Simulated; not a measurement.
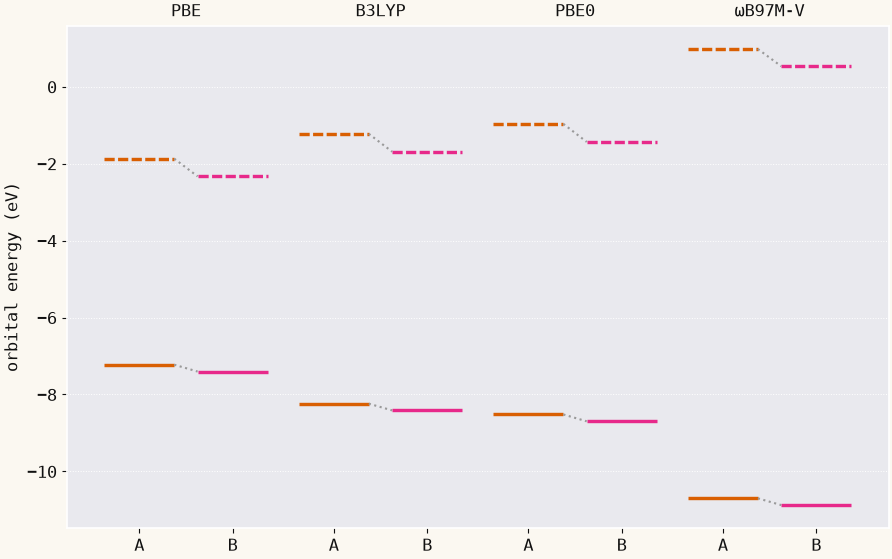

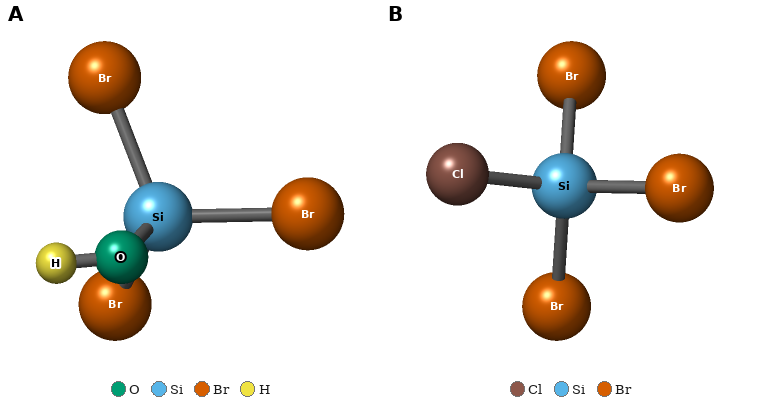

One change: A, SiHOBr₃ (SMILES O[Si](Br)(Br)Br), becomes B, SiBr₃Cl (SMILES Cl[Si](Br)(Br)Br). OH on Si is replaced by Cl. HOMO (solid) and LUMO (dashed) computed in def2-TZVPP at PBE0-D4/def2-TZVP geometries, both minima by their frequencies, gas phase. Empty levels above zero depend strongly on the basis.

### What does the change do to HOMO and LUMO?

PBE: the HOMO falls by 0.18 eV, the LUMO falls by 0.46 eV, and the separation goes from 5.36 to 5.07 eV. B3LYP: the HOMO falls by 0.17 eV, the LUMO falls by 0.47 eV, and the separation goes from 7.02 to 6.73 eV. PBE0: the HOMO falls by 0.18 eV, the LUMO falls by 0.47 eV, and the separation goes from 7.55 to 7.26 eV. ωB97M-V: the HOMO falls by 0.18 eV, the LUMO falls by 0.45 eV, and the separation goes from 11.68 to 11.41 eV.

### Do the functionals agree on the effect?

They agree on the direction for both levels; the HOMO shift lies between −0.18 and −0.17 eV and the LUMO shift between −0.47 and −0.45 eV, while the separations themselves differ by up to 6.3 eV between functionals.
